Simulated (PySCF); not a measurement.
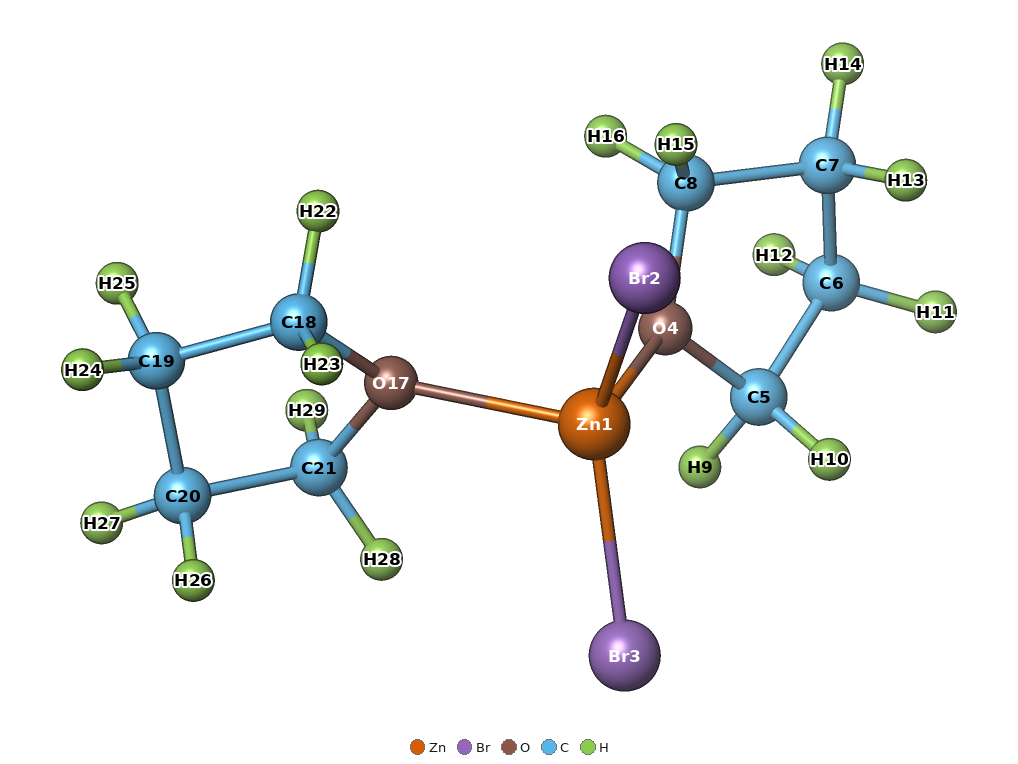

Numbered structure. The computed structure is the end point of a PBE0-D3(BJ)/def2-SVP optimisation. No frequency run is at hand to confirm it as a minimum.

List the bonds and their lengths. Leave out bonds to hydrogen.

| bond | length (Å) |
| --- | --- |
| Zn1–Br2 | 2.332 |
| Zn1–Br3 | 2.330 |
| Zn1–O4 | 2.081 |
| Zn1–O17 | 2.078 |
| O4–C5 | 1.440 |
| O4–C8 | 1.434 |
| C5–C6 | 1.520 |
| C6–C7 | 1.526 |
| C7–C8 | 1.515 |
| O17–C18 | 1.438 |
| O17–C21 | 1.435 |
| C18–C19 | 1.520 |
| C19–C20 | 1.526 |
| C20–C21 | 1.515 |

The PBE0-D3(BJ)/def2-SVP geometry optimisation behind this (29 atoms in its input) took 7.6 min on 2 threads of AMD EPYC 9R45, with a peak memory of 3.6 GiB. The host was shared with other jobs.
